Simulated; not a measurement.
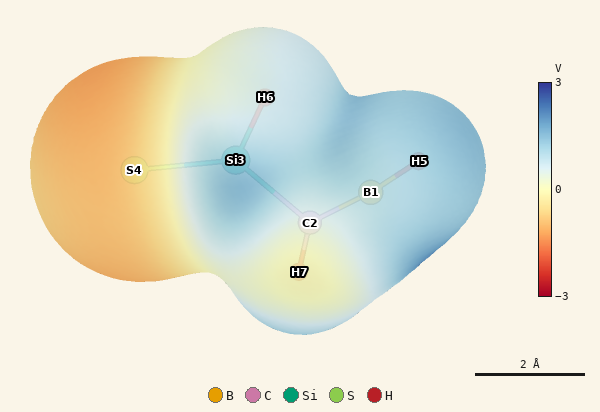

CH3BSSi. The electrostatic potential painted on the density surface at 0.002 e/bohr³, seen at a tilt; red is negative and blue positive.

Geometry: PBE0-D4/def2-TZVP.

Level of theory: RKS PBE0-D4/def2-TZVPP.

The calculation's input:

```
crystal:
  periodic: [false, false, false]
  atoms:
    - {symbol: B, position_ang: [-1.596684, 0.127589, -0.594793]}
    - {symbol: C, position_ang: [-0.307997, -0.321899, -0.749162]}
    - {symbol: Si, position_ang: [0.527771, -0.026139, 0.836630]}
    - {symbol: S, position_ang: [2.373039, -0.430566, 1.302329]}
    - {symbol: H, position_ang: [-2.665012, 0.543847, -0.341561]}
    - {symbol: H, position_ang: [-0.447457, 0.599170, 1.771987]}
    - {symbol: H, position_ang: [0.247535, -0.774458, -1.558606]}
basis:
  gaussian: {orbitals: def2-TZVPP}
hamiltonian: {xc: pbe0, dispersion: d4}
output: {orbitals: {seedname: orbitals}}
```

Run with:

```sh
dft run in.yaml --threads 2 --pin off --events-out ev --progress --plain --max-ram 4352MiB
```

Question: Where is the surface potential most negative and most positive?

Answer: The most negative region (about −1.2 V) lies over S4, the most positive (about +2.2 V) over B1.

Run time: the PBE0-D4/def2-TZVPP run behind this (7 atoms in its input) took 3.2 s on 2 threads of Arm Neoverse V1. The host was shared with other jobs. The program was a development build.
